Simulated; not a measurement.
CClNSi

Input file:

```
crystal:
  periodic: [false, false, false]
  atoms:
    - {symbol: C, position_ang: [0.759889, -0.210390, 0.493590]}
    - {symbol: Cl, position_ang: [-1.847964, 0.436987, -0.801861]}
    - {symbol: N, position_ang: [1.771435, -0.785054, 0.374519]}
    - {symbol: Si, position_ang: [-0.773870, 0.805757, 0.951322]}
basis:
  gaussian: {orbitals: def2-TZVPD}
output: {forces: true, orbitals: {seedname: orbitals}}
hamiltonian: {xc: {name: PBE0}}
```

Run with:

```sh
dft run input.yaml --threads 1 --pin off --max-ram 2610MiB --events-out events.jsonl --progress --plain --runs-dir runs
```

Geometry: r2SCAN-D4/def2-SVP.

These are results of an electronic-structure code, isolated molecule in a Gaussian basis; Kohn-Sham density functional theory, functional PBE0, not measurements.

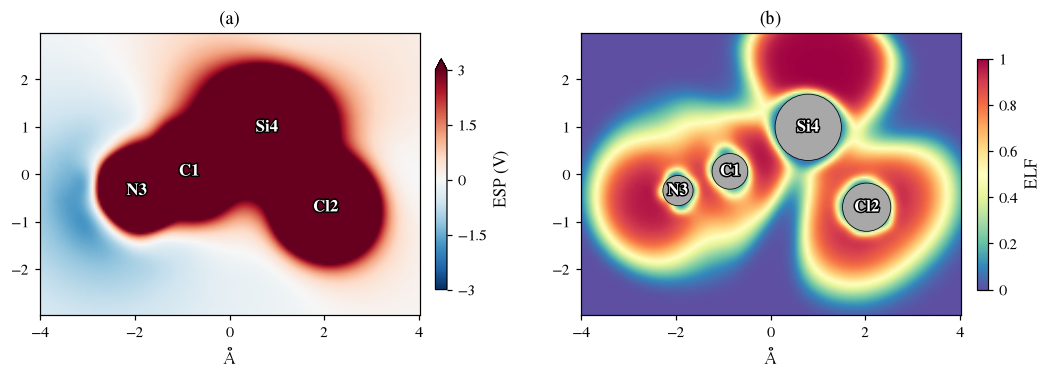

Figure 1. (a) molecular electrostatic potential; (b) electron localisation function on the molecular plane. Grey discs cover the atomic cores in the ELF map.

Describe what can be read from this map.

Answer. The section cuts through C, Cl, N and Si sites.
C–N (1.17 Å): the ELF peaks at about 0.85 between the atoms (a multiple bond).
C–Si (1.90 Å): the ELF peaks at about 0.95 between the atoms, as expected for a covalent bond.
Si–Cl (2.09 Å): the ELF peaks at about 0.85 between the atoms, as expected for a shared but strongly polarised pair.
The ELF also peaks beside Cl2, N3 and Si4, away from the bonds: lone-pair regions.
In this plane, outside the dense part of the molecule, the potential is most negative (−1.8 V) near N3.

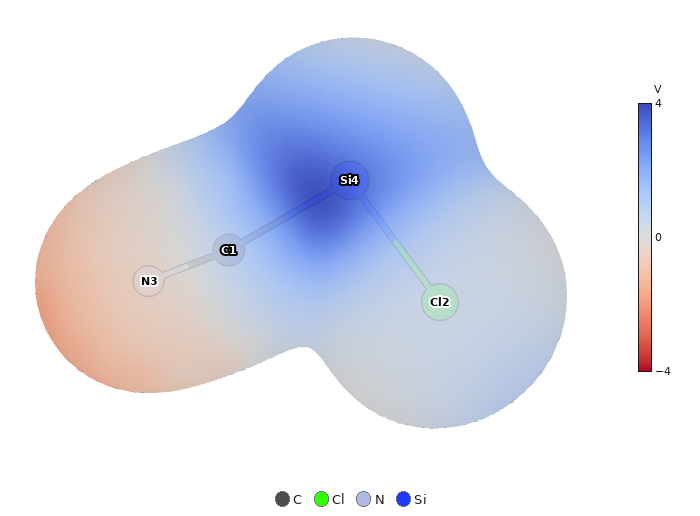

Figure 2. The molecular electrostatic potential painted on the density surface at 0.004 e/bohr³, seen across its widest extent; red is negative and blue positive.

Which sites attract a positive test charge, and which a negative one?

Answer. A positive charge is drawn to the negative regions and a negative charge to the positive ones. The most negative region (about −1.6 V) lies over N3, the most positive (about +3.8 V) over Si4. Cl2 shows a σ-hole: about +0.8 V at the tip opposite its bond, against about +0.3 V on its flanks. N3 is a likely acceptor of a hydrogen bond.

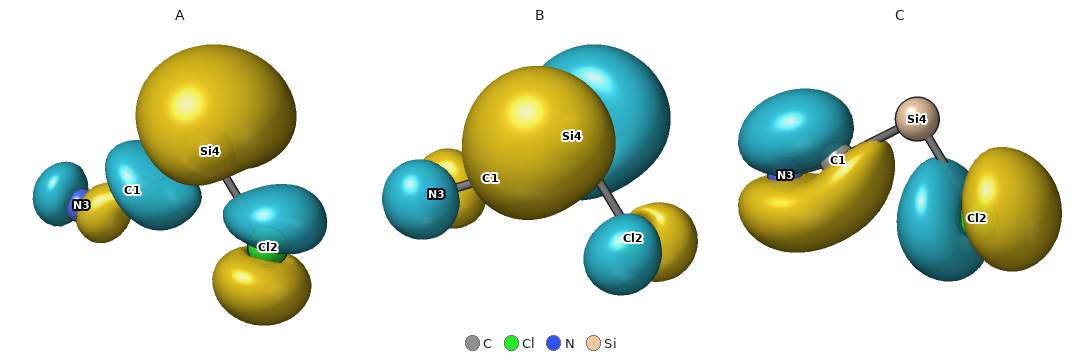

Figure 3. Three frontier orbitals at ±0.1 Å⁻³ᐟ² (yellow and cyan are the two phases), in no order.

Which picture is the HOMO−1, the HOMO and the LUMO?

Answer. C is the HOMO−1 (−9.78 eV). Its weight (Hirshfeld) is mainly on Cl2 (about 40 %), N3 (about 30 %) and C1 (about 20 %); it is symmetric in the molecular plane (an in-plane orbital: σ, lone-pair or in-plane π type); largely a combination of lone pairs on Cl2 and N3. A is the HOMO (−8.22 eV). Its weight (Hirshfeld) is mainly on Si4 (about 60 %), Cl2 (about 20 %) and C1 (about 10 %); it is symmetric in the molecular plane (an in-plane orbital: σ, lone-pair or in-plane π type). B is the LUMO (−3.88 eV). It lies mainly on Si4 (about 70 %), Cl2 (about 10 %), N3 (about 10 %) and C1 (about 10 %); it changes sign across the molecular plane (π type); π-antibonding (a node) across C1–N3.

What is the HOMO–LUMO gap?

Answer. 4.34 eV between the orbital energies.

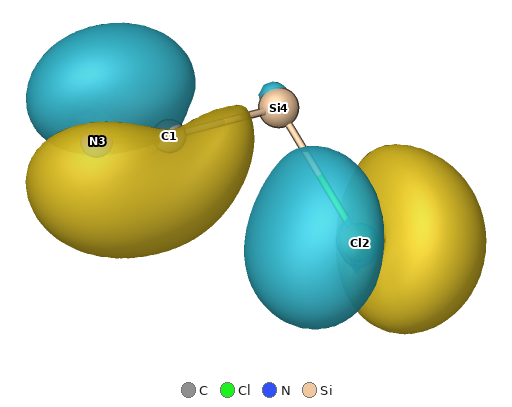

Figure 4. The HOMO−1 at ±0.08 Å⁻³ᐟ² (yellow and cyan are the two phases), seen at a tilt.

What is the character of this orbital?

Answer. By Hirshfeld shares it lies mainly on Cl2 (about 40 %), N3 (about 30 %) and C1 (about 20 %); it is symmetric in the molecular plane (an in-plane orbital: σ, lone-pair or in-plane π type); largely a combination of lone pairs on Cl2 and N3. Its energy is −9.78 eV.

Run time: the run behind this (4 atoms in its input) took 13 s of wall time on one thread of AMD EPYC (Zen 3). The host was shared, and the program was a development build.
